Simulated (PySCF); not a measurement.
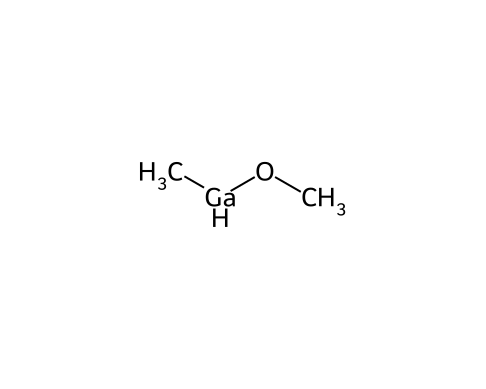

The drawing above gives the connectivity. The geometry was computed by an optimisation with PBE0-D3(BJ)/def2-SVP. No frequency run is at hand to confirm it as a minimum.

What does the molecule look like in three dimensions?

Formula C2H7GaO. Its SMILES string is `C[O][GaH][CH3]`. This geometry has C1 symmetry. Coordination: 2 C tetrahedral; 1 O bent; 1 Ga trigonal planar.

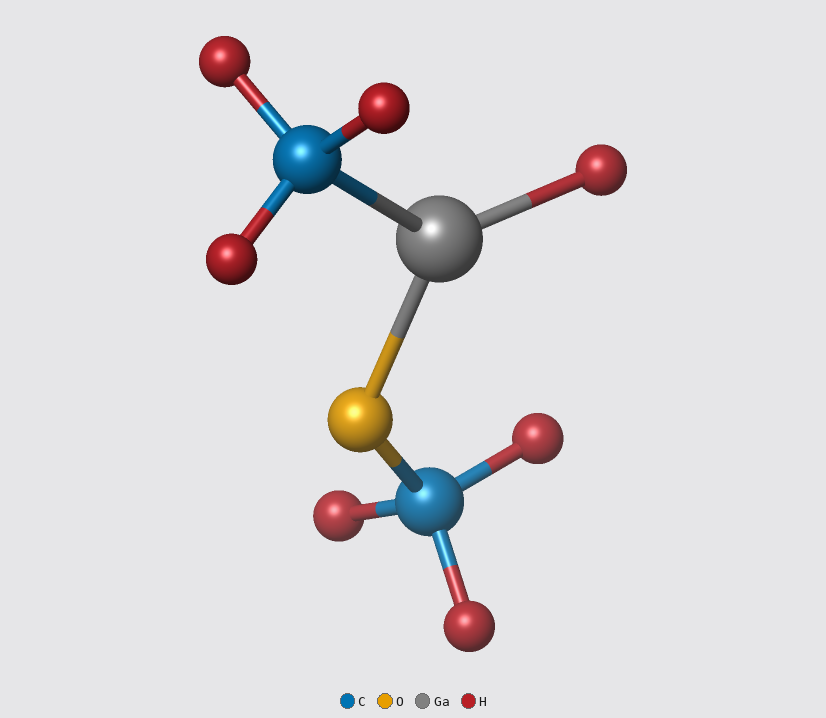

Timing: the PBE0-D3(BJ)/def2-SVP geometry optimisation behind this (11 atoms in its input) took 34 s (wall time) on one thread (processor not recorded).
